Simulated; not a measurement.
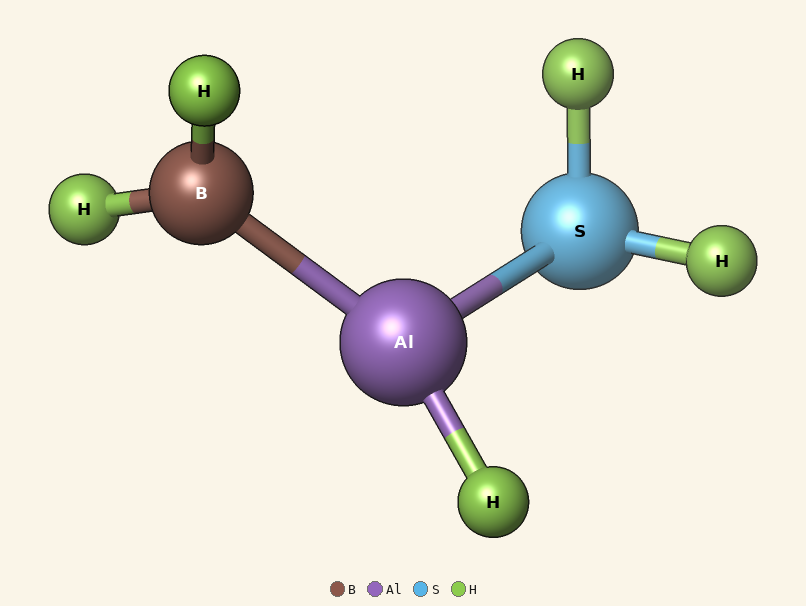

The species has charge +1 and is a spin singlet. The geometry was computed by an optimisation with PBE0-D4/def2-TZVP. No frequency run is at hand to confirm it as a minimum. Method: RKS PBE0-D4/def2-TZVPP.

Estimate the LUMO energy (Kohn–Sham orbital).

−7.33 eV.

Give the dispersion correction at this level.

−9.2 kJ/mol.

Give the HOMO energy (Kohn–Sham orbital) at this level.

−12.86 eV.

Timing: the PBE0-D4/def2-TZVPP run behind this (8 atoms in its input) took 1.9 s of wall time on 2 threads of Arm Neoverse V2. The host was shared with other jobs. The program was a development build.
